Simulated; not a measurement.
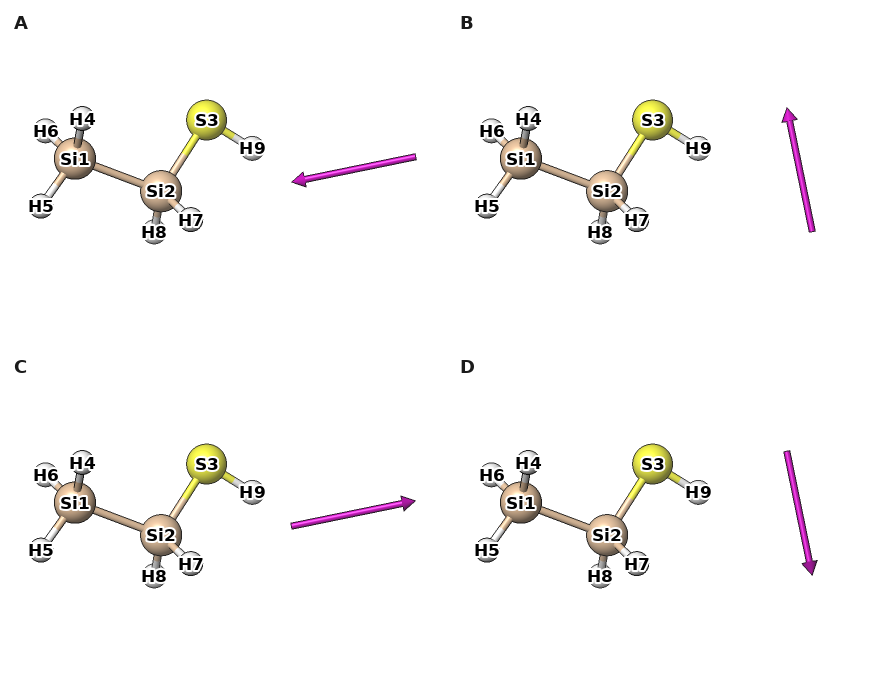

The same molecule four times, each with an arrow. Computed geometry: PBE0-D4/def2-TZVP optimisation. No frequency run is at hand to confirm it as a minimum. Properties computed with RKS PBE0-D4/def2-TZVP.

> Which arrow points along the dipole moment, from the negative to the positive end?

D. The dipole moment is 0.95 D; it points from the side of H4, H6 to the side of H7, H8 (the outermost atoms at the two ends).

Cost: the PBE0-D4/def2-TZVP run behind this (9 atoms in its input) needed 46 s (wall time) on 2 threads of Intel Xeon at 2.5 GHz. The host was shared, and the program was a development build.
